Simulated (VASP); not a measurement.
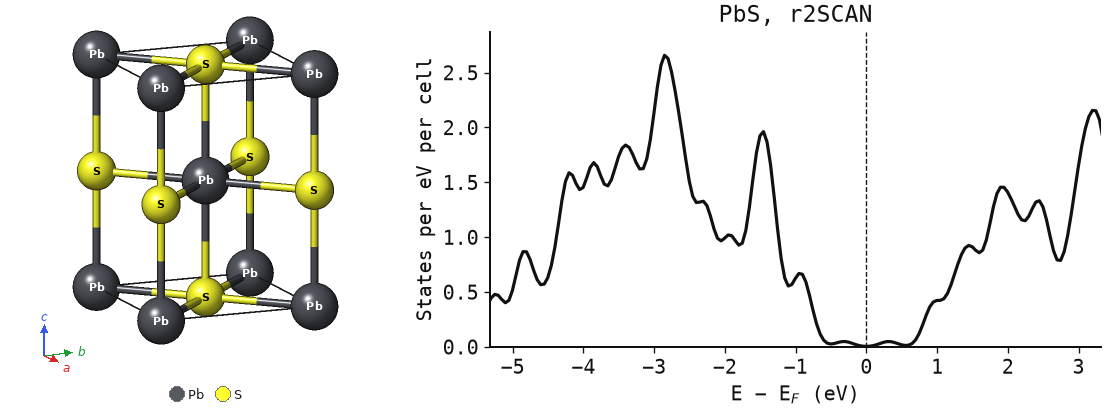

Density of states, beside the structure. Energies are counted from the Fermi level, put mid-gap where there is a gap. The curve is built from the levels of the k mesh with Gaussians 0.3 eV wide, which also blur the band edges.

The material is PbS, space group I4/mmm (No. 139), 2 atoms in the cell, rocksalt type, epitaxial (xy) strain −1.0%; a = 4.21 Å, b = 4.21 Å, c = 4.18 Å, α = 60.21°, β = 60.21°, γ = 59.59°.

Method: DFT, r2SCAN, plane waves, PAW, 8×8×8 k mesh, Gaussian smearing of 0.01 eV (VASP).

Is there a gap at the Fermi level, and how wide?

Answer. There is a gap; over the k points computed it is 0.63 eV (direct among those points).

Where is the tallest peak of the filled states in the window?

Answer. Within the window shown, the tallest peak of the filled states lies 2.5 eV under the valence-band top, at about 2.7 states per eV and cell.

Spin-orbit coupling is left out, which matters for Pb.

Run time: the r2SCAN single point behind this (2 atoms in its input) took 2.4 min of wall time on one MPI rank of Intel Xeon Platinum 8488C. Command: `mpirun -np 1 vasp_std`. The host was shared with other jobs.
